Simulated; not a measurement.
# Bands of Bi₂Te₂Se quintuple layer monolayer along high-symmetry lines

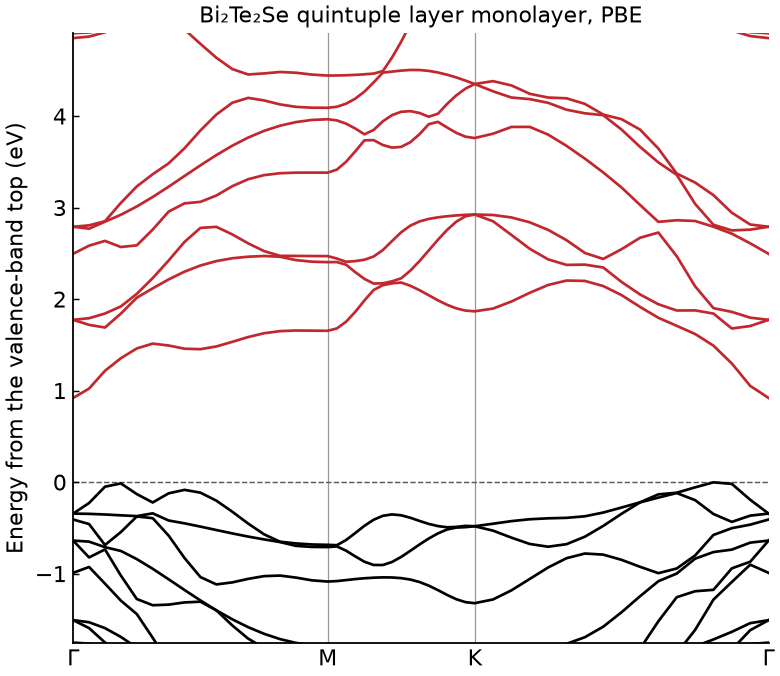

Bi₂Te₂Se quintuple layer monolayer, a = 4.273 Å in the plane. The bands below were computed with PBE (a plane-wave cutoff of 420 eV and 12 × 12 × 1 k-points). Zero is the top of the valence band.

Along this path the valence-band top lies between Γ and K (about 19 % of the way from Γ) and the conduction-band bottom at Γ. The gap between them is 0.92 eV and indirect; the smallest vertical gap is 1.24 eV, between Γ and K (about 6 % of the way from Γ). Another maximum, between Γ and M (about 19 % of the way from Γ), lies only 12 meV lower. Gaps from PBE tend to fall short of measured ones, often by a third or more. Spin–orbit coupling is left out.

| point | highest filled (eV) | lowest empty (eV) | difference (eV) |
| --- | --- | --- | --- |
| Γ | −0.34 | 0.92 | 1.26 |
| M | −0.68 | 1.66 | 2.34 |
| K | −0.48 | 1.87 | 2.35 |

Measured cost: 25 s on 4 threads of Arm Neoverse V1, shared host (SCF, bands and DOS, PBE-D3(BJ), Bi2Te2Se, 5 atoms, k-mesh 12×12×1, cutoff 420 eV).
